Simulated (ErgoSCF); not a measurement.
# One shape, several levels: CH2I (SMILES [CH2]I)

Aim: a comparison of 3 runs (UHF/STO-3G, UHF/3-21G, UB3LYP/3-21G) of CH2I. 

The results are computed with ErgoSCF 3.8.

5 further runs of the same task are left out: 3 that didn't finish, 2 set aside as unsound or not needed.

**1. The structure to begin with**

CH2I has 4 atoms, charge 0, and is taken as a doublet. As SMILES, `[CH2]I`. Geometry: relaxed at PBE0-D4/def2-TZVP.

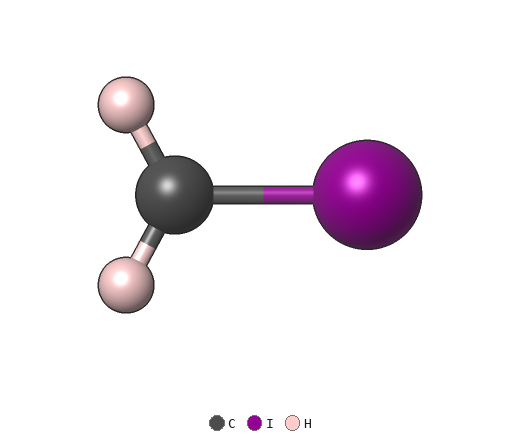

The structure, seen from a chosen angle (carbon dark grey, iodine purple, hydrogen pink).

**2. The energy at UHF/STO-3G (run 1)**

File run.inp:

```
# single point, CH2I
set_nthreads("env")
scf.max_number_of_iterations = 120
basis = "STO-3G"
scf.output_mulliken_pop = 1
scf.use_diagonalization = 1
tmpdir = "."
spin_polarization = 1
charge = 0
molecule_inline Angstrom
C       -0.070900      -0.169000      -0.184000
I        0.615100       1.076500       1.262900
H       -0.769400       0.220900      -0.907400
H        0.280600      -1.188700      -0.191800
EOF
run "HF"
```

The basis set STO-3G is read from a file made from the Basis Set Exchange's data (not shown).

The run is started by

```bash
ergo < run.inp
```

Log:

```text
[...]
INSC SCF_general constructor, number of basis functions: 34
[...]
INSC Energy   1 =      -7112.50791896551
[...]
INDE E_LUMO =          0.30124571376
[...]
INSC Energy  13 =      -6889.19870391767  ( diff     -0.000000000032742 )
[...]
RESC CONVERGED after  13 iterations.
RESC FINAL ENERGY:      -6889.19870391767
RESC FINAL <S2> =          0.77350272802
[...]
INSC SCF: dipole_moment_x [atomic units] =      -0.17275828
INSC SCF: dipole_moment_y [atomic units] =      -0.31358208
INSC SCF: dipole_moment_z [atomic units] =      -0.36421765
[...]
```

Wall time 5.4 s (1 thread of AMD EPYC 7B13 (Zen 3), shared host); peak memory 0.26 GiB.

**3. A single-point energy at UHF/3-21G (run 2)**

File input.ego:

```
set_nthreads("env")
molecule_inline Angstrom
C     -0.070900    -0.169000    -0.184000
I      0.615100     1.076500     1.262900
H     -0.769400     0.220900    -0.907400
H      0.280600    -1.188700    -0.191800
EOF
scf.use_diagonalization = 1
basis = "3-21G"
scf.output_mulliken_pop = 1
tmpdir = "."
scf.max_number_of_iterations = 120
spin_polarization = 1
run "HF"
```

The basis set 3-21G is read from a file made from the Basis Set Exchange's data (not shown).

The run is started by

```bash
ergo input.ego
```

Log:

```text
[...]
INSC SCF_general constructor, number of basis functions: 44
[...]
INSC Energy   1 =      -5809.98518650343
[...]
INDE E_LUMO =          0.12680359576
[...]
INSC Energy  36 =      -6926.06489885570  ( diff     -0.000000000025466 )
[...]
RESC CONVERGED after  36 iterations.
RESC FINAL ENERGY:      -6926.06489885570
RESC FINAL <S2> =          0.77086221854
[...]
INSC SCF: dipole_moment_x [atomic units] =      -0.14647885
INSC SCF: dipole_moment_y [atomic units] =      -0.26579847
INSC SCF: dipole_moment_z [atomic units] =      -0.30864348
[...]
```

Wall time 19 s (1 thread of AMD EPYC 7B13 (Zen 3), shared host); peak memory 0.26 GiB.

**4. The energy at UB3LYP/3-21G (run 3)**

File ergo.in:

```
set_nthreads("env")
molecule_inline
C   -0.13398158  -0.31936372  -0.34770961
I    1.16237054   2.03429017   2.38653512
H   -1.45395528   0.41744050  -1.71473749
H    0.53025715  -2.24631744  -0.36244947
EOF
charge = 0
spin_polarization = 1
basis = "3-21G"
scf.max_number_of_iterations = 120
XC.radint = 1e-11
XC.angint = 41
tmpdir = "."
XC.sparse_mode = 0
scf.use_diagonalization = 1
scf.output_mulliken_pop = 1
run "B3LYP-G"
```

The basis set 3-21G is read from a file made from the Basis Set Exchange's data (not shown).

The run is started by

```bash
ergo ergo.in
```

Log:

```text
[...]
INDF Weighted mixed functional:
[...]
INSC Energy   1 =      -5819.44862553147
[...]
INDE E_LUMO =         -0.06546421182
[...]
INSC Energy  17 =      -6929.03818167544  ( diff     -0.000000000003638 )
[...]
RESC CONVERGED after  17 iterations.
RESC FINAL ENERGY:      -6929.03818167544
RESC FINAL <S2> =          0.75401744874
[...]
INSC SCF: dipole_moment_x [atomic units] =      -0.07967064
INSC SCF: dipole_moment_y [atomic units] =      -0.14448293
INSC SCF: dipole_moment_z [atomic units] =      -0.16769717
[...]
```

Run time: 14 s. Hardware: 1 thread of AMD EPYC 7B13 (Zen 3), shared host; peak memory 0.26 GiB.

**5. Overview of the runs**

```
run         level  integration grid  radint   energy (Eh)  dipole moment (D)   ⟨S²⟩  wall time
  1    UHF/STO-3G                 –       –  -6889.198704               1.30  0.774      5.4 s
  2     UHF/3-21G                 –       –  -6926.064899               1.10  0.771       19 s
  3  UB3LYP/3-21G             Turbo   1e-11  -6929.038182               0.60  0.754       14 s
```

**6. Results**

```
            quantity           value
 run 3: total energy  -6929.03818 Eh
run 3: dipole moment          0.60 D
         run 3: ⟨S²⟩           0.754
```

In words: The dipole moment (its size) runs from 0.60 D (UB3LYP/3-21G) to 1.30 D (UHF/STO-3G). The two ends differ in method and basis. In run 1 the basis is minimal, so the values are rough. In runs 1, 2, 3 relativity is left out where basis or elements ask for it. All runs together took 38 s, the longest 19 s.
